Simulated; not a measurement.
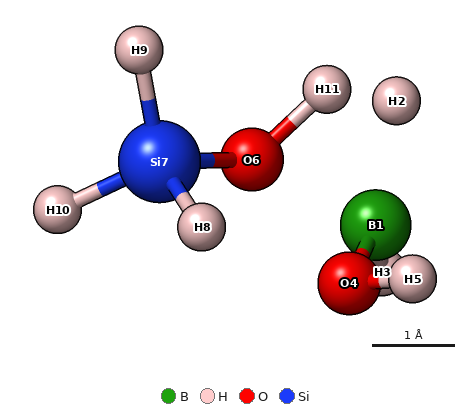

Fig. 1: The starting structure (ball-and-stick view, seen at a tilt; atoms are numbered from 1 in the order of the input). Bond lengths as drawn: B–H 1.19 Å, B–O 1.41 Å, H–O 1.01 to 1.26 Å, H–Si 1.46 Å and O–Si 1.68 Å.

**Geometry relaxation, with input and output: BSiH7O2**

System: BSiH7O2.
Method: RKS PBE-D4/6-31G*.

The input holds or restrains some coordinates. It belongs to a series of runs on one base structure; here: pulled along the bonds that form and break, towards end A. Figures and captions count atoms from 1; the log counts them from 0 in places.

**The program's output**
```
The last accepted step is kept in [file] (removed where the run ends without a failure and the disk answers)
Engine: dft, aarch64-unknown-linux-gnu
Functional definition: PBE
  parameter kappa = 0.804
  parameter beta = 0.06672455060314922
  exchange = pbe_x(kappa = kappa, mu = beta*pi^2/3)
  correlation = pbe_c(beta = beta)
941 factors; their error is unknown
mean field evaluation 1: about -12741.5853 eV, gradient 6.8e1 eV
mean field evaluation 2: about -12677.7846 eV, gradient 1.8e2 eV
mean field evaluation 4: about -12749.1365 eV, gradient 2.1e1 eV
mean field evaluation 8: about -12749.9606 eV, gradient 2.4e-1 eV
mean field evaluation 16: about -12749.8935 eV, gradient 5.1e-5 eV
mean field -12749.89349679 eV, -468.5499438189 hartree, gradient 5.1e-5 eV, S^2 0.000000; 0 other end points of the search recorded, 0 dependent functions left out
the calculation of the forces begins
reference -12749.89353215 eV, -468.5499451182 hartree; 21, 21 occupied and 57, 57 virtual orbitals, 941 factors
relax step   1: F+E_penalty+E_count = -12750.08722470 eV  Δ(F+E_penalty+E_count) = +0.000e0 eV  max|allowed force component| = 3.853e0 eV/Å  E_restraint = 29.84966311 eV  max|allowed force component, restraints' pulls added| = 3.585e1 eV/Å  Δτ_max = 0.0000 Å  (26 SCF iters, accepted)
  distance B 0 - O 5 = 1.7100 Å
  distance H 10 - H 1 = 0.8613 Å
  distance B 0 - H 1 = 1.5400 Å
  distance H 10 - O 5 = 1.2552 Å
these checks for a lower state are left out or cut short: starts, cluster_reference, orbital_swaps, neighbouring_geometries, increment
941 factors; their error is unknown
mean field -12750.69954450 eV, -468.5795655260 hartree, gradient 2.2e-5 eV, S^2 0.000000; 0 other end points of the search recorded, 0 dependent functions left out
[... from here on the field's lines of each further geometry are left out, up to the last ...]
relax step   2: F+E_penalty+E_count = -12750.89660817 eV  Δ(F+E_penalty+E_count) = -8.094e-1 eV  max|allowed force component| = 2.522e0 eV/Å  E_restraint = 14.26843780 eV  max|allowed force component, restraints' pulls added| = 2.400e1 eV/Å  Δτ_max = 0.1949 Å  (32 SCF iters, accepted)
relax step   3: F+E_penalty+E_count = -12751.50020742 eV  Δ(F+E_penalty+E_count) = -6.036e-1 eV  max|allowed force component| = 2.558e0 eV/Å  E_restraint = 3.81916198 eV  max|allowed force component, restraints' pulls added| = 1.039e1 eV/Å  Δτ_max = 0.1948 Å  (32 SCF iters, accepted)
relax step   4: F+E_penalty+E_count = -12751.87666364 eV  Δ(F+E_penalty+E_count) = -3.765e-1 eV  max|allowed force component| = 2.265e0 eV/Å  E_restraint = 0.21481627 eV  max|allowed force component, restraints' pulls added| = 3.528e0 eV/Å  Δτ_max = 0.1945 Å  (33 SCF iters, accepted)
relax step   5: F+E_penalty+E_count = -12752.27301403 eV  Δ(F+E_penalty+E_count) = -3.964e-1 eV  max|allowed force component| = 1.806e0 eV/Å  E_restraint = 0.04244876 eV  max|allowed force component, restraints' pulls added| = 1.806e0 eV/Å  Δτ_max = 0.1949 Å  (33 SCF iters, accepted)
relax step   6: F+E_penalty+E_count = -12752.56396769 eV  Δ(F+E_penalty+E_count) = -2.910e-1 eV  max|allowed force component| = 6.921e-1 eV/Å  E_restraint = 0.01851422 eV  max|allowed force component, restraints' pulls added| = 6.921e-1 eV/Å  Δτ_max = 0.2000 Å  (26 SCF iters, accepted)
relax step   7: F+E_penalty+E_count = -12752.56850019 eV  Δ(F+E_penalty+E_count) = -4.533e-3 eV  max|allowed force component| = 6.356e-1 eV/Å  E_restraint = 0.00653634 eV  max|allowed force component, restraints' pulls added| = 3.884e-1 eV/Å  Δτ_max = 0.2000 Å  (34 SCF iters, accepted)
relax step   8: F+E_penalty+E_count = -12752.56790103 eV  Δ(F+E_penalty+E_count) = +5.992e-4 eV  max|allowed force component| = 6.132e-1 eV/Å  E_restraint = 0.00769263 eV  max|allowed force component, restraints' pulls added| = 3.571e-1 eV/Å  Δτ_max = 0.0998 Å  (27 SCF iters, rejected (line search))
relax step   9: F+E_penalty+E_count = -12752.60310298 eV  Δ(F+E_penalty+E_count) = -3.460e-2 eV  max|allowed force component| = 6.114e-1 eV/Å  E_restraint = 0.00719136 eV  max|allowed force component, restraints' pulls added| = 2.314e-1 eV/Å  Δτ_max = 0.0492 Å  (28 SCF iters, accepted)
relax step  10: F+E_penalty+E_count = -12752.61966193 eV  Δ(F+E_penalty+E_count) = -1.656e-2 eV  max|allowed force component| = 5.793e-1 eV/Å  E_restraint = 0.00785756 eV  max|allowed force component, restraints' pulls added| = 1.015e-1 eV/Å  Δτ_max = 0.1000 Å  (27 SCF iters, accepted)
relax step  11: F+E_penalty+E_count = -12752.62101025 eV  Δ(F+E_penalty+E_count) = -1.348e-3 eV  max|allowed force component| = 7.322e-1 eV/Å  E_restraint = 0.00738438 eV  max|allowed force component, restraints' pulls added| = 4.710e-1 eV/Å  Δτ_max = 0.1439 Å  (27 SCF iters, accepted)
relax step  12: F+E_penalty+E_count = -12752.63101313 eV  Δ(F+E_penalty+E_count) = -1.000e-2 eV  max|allowed force component| = 6.481e-1 eV/Å  E_restraint = 0.00675653 eV  max|allowed force component, restraints' pulls added| = 2.601e-1 eV/Å  Δτ_max = 0.0944 Å  (26 SCF iters, accepted)
the calculation of the forces begins
reference -12752.47227818 eV, -468.6447122869 hartree; 21, 21 occupied and 57, 57 virtual orbitals, 941 factors
relax step  13: F+E_penalty+E_count = -12752.63569503 eV  Δ(F+E_penalty+E_count) = -4.682e-3 eV  max|allowed force component| = 4.767e-1 eV/Å  E_restraint = 0.00773369 eV  max|allowed force component, restraints' pulls added| = 1.389e-1 eV/Å  Δτ_max = 0.1689 Å  (27 SCF iters, accepted)
```

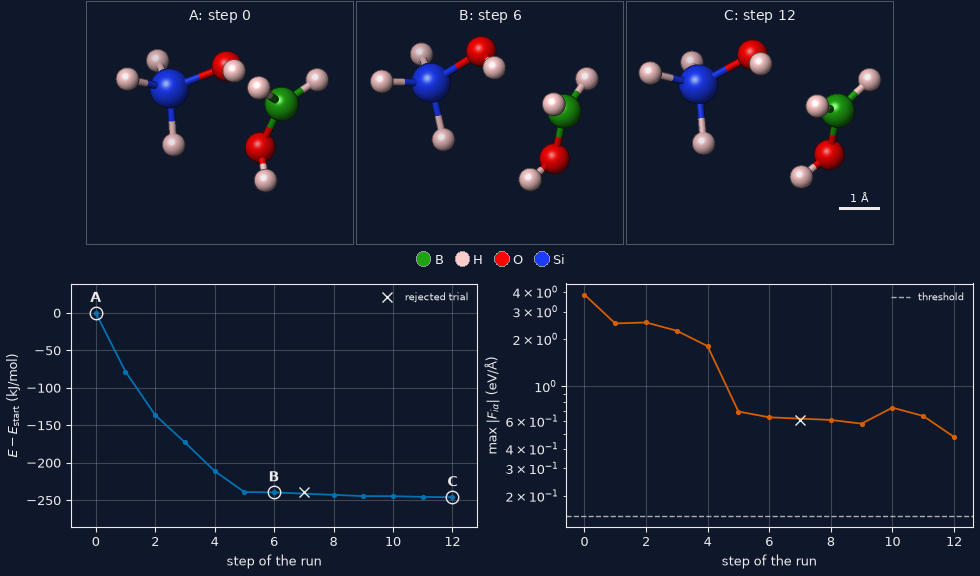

Fig. 2: Frames of the restrained relaxation (ball-and-stick view, seen at a tilt) above the curves, on which the letters mark them (the first geometry is step 0 here and step 1 in the log).

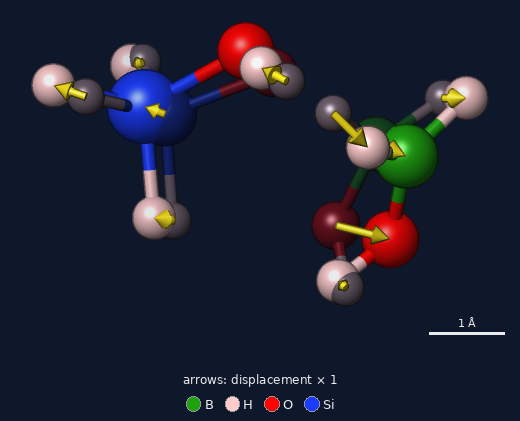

Fig. 3: Start (faint) and end (solid) with the displacements as yellow arrows, at true length (ball-and-stick view, seen at a tilt). The two geometries are laid on each other by the best rigid fit. The largest move after the best rigid fit is that of O4, 0.76 Å. Largest moves by element: O 0.76 Å, H 0.67 Å, B 0.46 Å, Si 0.30 Å. Among the contacts that change: B1–H2 1.540 → 1.202 Å, O6–H11 1.255 → 0.991 Å, Si7–H8 1.460 → 1.508 Å, B1–O4 1.410 → 1.364 Å. New bonds form: B1–H2 (1.54 → 1.20 Å). Among the angles that change: O6–Si7–H10 109.5° → 105.6°, O6–Si7–H8 109.5° → 112.9°, H3–B1–O4 120.0° → 117.0°. Over 12 geometry steps the energy falls by 245.9 kJ/mol. The largest force component goes from 3.9 to 0.48 eV/Å. The line search rejected the trial step at point 7 (counted from 0) and went back. (Atoms are counted from 1 in the order of the input.)

```
  distance B 0 - O 5 = 2.6108 Å
  distance H 10 - H 1 = 1.8647 Å
  distance B 0 - H 1 = 1.2019 Å
  distance H 10 - O 5 = 0.9913 Å
941 factors; their error is unknown
mean field -12752.47224259 eV, -468.6447109790 hartree, gradient 9.0e-6 eV, S^2 0.000000; 1 other end points of the search recorded, 0 dependent functions left out
the calculation of the forces begins
reference -12752.47227818 eV, -468.6447122869 hartree; 21, 21 occupied and 57, 57 virtual orbitals, 941 factors
Total energy: -12752.63573062 eV, -468.6507190532 hartree
Atom 0 at     0.147314    -0.432227    -0.068679 Å, force     0.011752    -0.035502    -0.361896 eV/Å
Atom 1 at    -0.047030    -0.513508     1.114661 Å, force    -0.045912    -0.133980     0.389557 eV/Å
Atom 2 at     1.249316    -0.302132    -0.528844 Å, force     0.020523    -0.014629    -0.003227 eV/Å
Atom 3 at    -0.872107    -0.634627    -0.951875 Å, force    -0.138945     0.133102     0.031775 eV/Å
Atom 4 at    -1.740346    -0.686843    -0.499525 Å, force     0.132175    -0.087995    -0.069572 eV/Å
Atom 5 at    -0.231668     2.007388     0.780266 Å, force    -0.006108    -0.292502     0.374371 eV/Å
Atom 6 at    -1.733185     2.733664     0.533151 Å, force     0.032098    -0.025018     0.027669 eV/Å
Atom 7 at    -2.775753     1.768925     0.027560 Å, force     0.018342    -0.023868    -0.011040 eV/Å
Atom 8 at    -2.280587     3.334009     1.798694 Å, force     0.009587     0.016701    -0.001646 eV/Å
Atom 9 at    -1.501585     3.800138    -0.485217 Å, force    -0.012251    -0.012967    -0.006992 eV/Å
Atom 10 at    -0.216869     1.306814     1.481407 Å, force    -0.021262     0.476659    -0.368999 eV/Å
Dipole moment:    -0.433747    -0.077252     0.341700 e Å
```

**Trajectory as extended XYZ (Å, eV, eV/Å), 10 of the 13 frames kept, from step=1 to step=13**
```
11
Properties=species:S:1:pos:R:3:forces:R:3 step=1 energy=-12750.08722
B     0.0000    0.0000    0.0000   -1.6026   3.5857   0.3474
H     0.0000    0.0000    1.5400    0.4968  -3.8534  -0.2375
H     1.0305    0.0000   -0.5950    0.6137  -0.8628   0.4536
O    -1.2211    0.0000   -0.7050   -0.2340  -3.6930   0.9382
H    -1.7308   -0.8467   -0.4965    0.4330   1.0150  -0.7254
O    -0.2139    1.6086    0.5392    1.0550   1.5063   0.5341
Si   -1.6303    2.4980    0.3801    0.2333  -0.3053  -0.3674
H    -2.6472    1.6816   -0.2764   -0.7584   0.0005  -0.1793
H    -2.1060    2.8972    1.7014   -0.1749   0.2233   0.7698
H    -1.3702    3.6891   -0.4232    0.1377   0.6592  -0.3700
H    -0.1135    0.8538    1.5370   -0.1996   1.7245  -1.1634
11
Properties=species:S:1:pos:R:3:forces:R:3 step=2 energy=-12750.89661
B     0.0057   -0.1023    0.0238   -0.8531   2.3964   0.8758
H     0.0235   -0.1783    1.4650    0.0618  -1.5766  -1.5846
H     1.0350   -0.0120   -0.5881    0.2720  -0.5186   0.3313
O    -1.2126   -0.0284   -0.6924    0.5032  -2.5219   0.5784
H    -1.7345   -0.8470   -0.5028   -0.0960   0.5182  -0.2326
O    -0.2055    1.7394    0.6079    2.0121  -1.4477   2.3544
Si   -1.6457    2.5114    0.3776   -0.6920   0.3433  -0.0105
H    -2.6540    1.6806   -0.2783   -0.6223  -0.0836  -0.1956
H    -2.1094    2.9005    1.7084   -0.3838   0.2954   0.6594
H    -1.3701    3.6970   -0.4272    0.1134   0.5993  -0.4185
H    -0.1349    1.0206    1.5077   -0.3153   1.9961  -2.3576
11
Properties=species:S:1:pos:R:3:forces:R:3 step=4 energy=-12751.87666
B     0.0406   -0.3579    0.0159   -0.7399   2.2652  -0.7718
H     0.0302   -0.4516    1.2064   -0.1059  -1.1658   0.4555
H     1.0189   -0.0518   -0.5692    0.7062  -0.2803  -0.1923
O    -1.1387   -0.1381   -0.7136    0.6799  -1.9821   0.0729
H    -1.7734   -0.8451   -0.4623   -0.4144   0.5889   0.1900
O    -0.1526    2.0045    0.8063    0.9776  -0.4262  -0.3652
Si   -1.6684    2.5455    0.3942   -0.1841   0.5711   0.2643
H    -2.6642    1.6763   -0.2821   -0.1328  -0.1359  -0.0547
H    -2.1633    2.9285    1.7316   -0.7126   0.3063   0.3068
H    -1.3745    3.7191   -0.4507   -0.0939   0.2985  -0.2532
H    -0.1571    1.3524    1.5251    0.0199  -0.0398   0.3476
11
Properties=species:S:1:pos:R:3:forces:R:3 step=5 energy=-12752.27301
B     0.0351   -0.3300   -0.0118    0.5057   1.1107  -1.3525
H    -0.0141   -0.5129    1.1893   -0.1037  -0.5263  -0.0726
H     1.1096   -0.0867   -0.6115   -0.8353  -0.2679   0.6340
O    -1.0981   -0.2925   -0.8253   -0.2616  -1.8064   1.2933
H    -1.8265   -0.8409   -0.3737    0.8249   1.2218  -0.6327
O    -0.1029    2.0848    0.8754   -0.5599  -0.5991  -0.3194
Si   -1.6808    2.6018    0.4236    0.8468   0.0718   0.5682
H    -2.6495    1.6891   -0.2709    0.1359  -0.1021   0.0510
H    -2.2537    2.9745    1.7482   -0.4721   0.2407   0.0327
H    -1.3968    3.7566   -0.4652   -0.0945   0.1743  -0.0582
H    -0.1249    1.3380    1.5232    0.0139   0.4825  -0.1438
11
Properties=species:S:1:pos:R:3:forces:R:3 step=6 energy=-12752.56397
B     0.0964   -0.3607   -0.0644   -0.4801   0.3299  -0.5589
H     0.0266   -0.5643    1.1250    0.1132  -0.2947   0.2169
H     1.1309   -0.0781   -0.6249   -0.2232  -0.0799   0.0665
O    -1.0490   -0.4833   -0.8289    0.0925  -0.6921   0.5349
H    -1.7855   -0.9068   -0.3094    0.5428   0.5782  -0.3608
O    -0.1646    2.0472    0.8622   -0.2885  -0.4518   0.1477
Si   -1.6848    2.7005    0.4806    0.3540  -0.0323   0.1110
H    -2.6177    1.7639   -0.2283   -0.0223  -0.0794   0.0490
H    -2.3367    3.1564    1.7500   -0.1687   0.0858   0.0130
H    -1.3933    3.8435   -0.4258   -0.0040   0.1252  -0.0172
H    -0.2246    1.2631    1.4655    0.0843   0.5113  -0.2021
11
Properties=species:S:1:pos:R:3:forces:R:3 step=8 energy=-12752.56790 accepted=F
B     0.1008   -0.3839   -0.0318   -0.1590   0.0334  -0.6132
H     0.1160   -0.5950    1.1518    0.0356  -0.0174   0.3952
H     1.0358   -0.0073   -0.6844    0.2048  -0.1678   0.1886
O    -1.0015   -0.6591   -0.7793   -0.3571   0.1425  -0.2976
H    -1.8409   -0.8568   -0.3144    0.3271  -0.1260   0.1933
O    -0.1839    2.0497    0.8659    0.0402  -0.4478   0.2693
Si   -1.6749    2.7313    0.4868   -0.0204   0.0277   0.0572
H    -2.5715    1.7884   -0.2708   -0.0087   0.0074   0.0123
H    -2.4171    3.1683    1.7217   -0.0166  -0.0050  -0.0229
H    -1.3612    3.9225   -0.3582   -0.0163  -0.0162  -0.0059
H    -0.2041    1.2237    1.4143   -0.0296   0.5693  -0.1764
11
Properties=species:S:1:pos:R:3:forces:R:3 step=9 energy=-12752.60310
B     0.0861   -0.3761   -0.0727    0.0467   0.1657  -0.4087
H     0.0942   -0.6012    1.1096    0.0115  -0.1006   0.3853
H     1.0565    0.0173   -0.6607    0.0312  -0.1758  -0.0330
O    -1.0332   -0.6323   -0.8065   -0.2314   0.0011   0.1162
H    -1.7899   -0.8908   -0.2351    0.1984  -0.0355  -0.1863
O    -0.1845    2.0387    0.8838   -0.0552  -0.4404   0.2869
Si   -1.6683    2.7350    0.4878   -0.0038  -0.0355   0.0231
H    -2.5605    1.7848   -0.2647   -0.0194   0.0188   0.0140
H    -2.4204    3.1867    1.7108   -0.0019   0.0081  -0.0085
H    -1.3496    3.9140   -0.3730    0.0089  -0.0173   0.0170
H    -0.2330    1.2057    1.4222    0.0150   0.6114  -0.2060
11
Properties=species:S:1:pos:R:3:forces:R:3 step=10 energy=-12752.61966
B     0.1123   -0.3970   -0.0700    0.0208   0.1308  -0.4210
H     0.0905   -0.5897    1.1185   -0.0014  -0.1200   0.3608
H     1.1116   -0.0654   -0.6496   -0.0035  -0.1015  -0.0014
O    -0.9967   -0.6396   -0.8254   -0.0787  -0.0378   0.0309
H    -1.7641   -0.9063   -0.2781    0.0892   0.0080  -0.0742
O    -0.2100    2.0266    0.8470   -0.0529  -0.4099   0.3190
Si   -1.6895    2.7578    0.4992   -0.0001  -0.0715   0.0023
H    -2.6312    1.8306   -0.2200   -0.0188  -0.0047   0.0019
H    -2.3958    3.2278    1.7422    0.0175   0.0167  -0.0014
H    -1.3679    3.9213   -0.3787    0.0062   0.0105   0.0093
H    -0.2618    1.2154    1.4165    0.0217   0.5793  -0.2263
11
Properties=species:S:1:pos:R:3:forces:R:3 step=12 energy=-12752.63101
B     0.1303   -0.4122   -0.0768   -0.1019   0.2037  -0.5208
H     0.0292   -0.5244    1.1194    0.0031  -0.2448   0.2779
H     1.1809   -0.1855   -0.6262   -0.0840  -0.0811   0.0987
O    -0.9504   -0.6142   -0.8932    0.1618  -0.0513   0.1026
H    -1.7653   -0.8145   -0.3918    0.0282   0.0259   0.0110
O    -0.2179    2.0111    0.8329   -0.0608  -0.4739   0.5088
Si   -1.7093    2.7334    0.5146    0.0209  -0.0033   0.0180
H    -2.7003    1.7816   -0.1065    0.0185   0.0119   0.0273
H    -2.3463    3.2866    1.7644    0.0305  -0.0193  -0.0482
H    -1.4116    3.8422   -0.4413   -0.0260  -0.0159   0.0054
H    -0.2420    1.2774    1.5062    0.0097   0.6481  -0.4807
11
Properties=species:S:1:pos:R:3:forces:R:3 step=13 energy=-12752.63570
B     0.1473   -0.4322   -0.0687    0.0118  -0.0355  -0.3619
H    -0.0470   -0.5135    1.1147   -0.0459  -0.1340   0.3896
H     1.2493   -0.3021   -0.5288    0.0205  -0.0146  -0.0032
O    -0.8721   -0.6346   -0.9519   -0.1389   0.1331   0.0318
H    -1.7403   -0.6868   -0.4995    0.1322  -0.0880  -0.0696
O    -0.2317    2.0074    0.7803   -0.0061  -0.2925   0.3744
Si   -1.7332    2.7337    0.5332    0.0321  -0.0250   0.0277
H    -2.7758    1.7689    0.0276    0.0183  -0.0239  -0.0110
H    -2.2806    3.3340    1.7987    0.0096   0.0167  -0.0016
H    -1.5016    3.8001   -0.4852   -0.0123  -0.0130  -0.0070
H    -0.2169    1.3068    1.4814   -0.0213   0.4767  -0.3690
```

This output came from the following input.

**The input**
```yaml
crystal:
  periodic: [false, false, false]
  atoms:
    - { symbol: B, position_ang: [0.0, 0.0, 0.0] }
    - { symbol: H, position_ang: [0.0, 0.0, 1.54] }
    - { symbol: H, position_ang: [1.0305, 0.0, -0.595] }
    - { symbol: O, position_ang: [-1.2211, 0.0, -0.705] }
    - { symbol: H, position_ang: [-1.7308, -0.8467, -0.4965] }
    - { symbol: O, position_ang: [-0.2139, 1.6086, 0.5392] }
    - { symbol: Si, position_ang: [-1.6303, 2.498, 0.3801] }
    - { symbol: H, position_ang: [-2.6472, 1.6816, -0.2764] }
    - { symbol: H, position_ang: [-2.106, 2.8972, 1.7014] }
    - { symbol: H, position_ang: [-1.3702, 3.6891, -0.4232] }
    - { symbol: H, position_ang: [-0.1135, 0.8538, 1.537] }
basis:
  gaussian: { orbitals: "6-31G*" }
hamiltonian:
  xc: pbe
  dispersion: d4
relax:
  f_tol: 0.15
  max_steps: 25
  restrain:
    - { distance: [0, 5], at: 2.61, k: 30.0 }
    - { distance: [10, 1], at: 1.86, k: 30.0 }
    - { distance: [0, 1], at: 1.19, k: 30.0 }
    - { distance: [10, 5], at: 1.01, k: 30.0 }
```

Command:
```bash
dft run input.yaml --threads 1 --pin off --max-ram 2048MiB --backend cpu --events-out ev --progress --plain --runs-dir out
```

**Results in brief**

| quantity | value |
| --- | --- |
| outcome | converged under the restraints of the input |
| total energy | −12752.6357 eV |
| mean-field energy | −12752.4723 eV |
| largest force (length of the vector) at the end, held atoms and coordinates included | 0.603 eV/Å |
| hardware | 1 thread of Arm Neoverse V1, 24 GiB of memory available, shared host |
| wall time | 38 s |
| peak memory | 0.12 GiB |
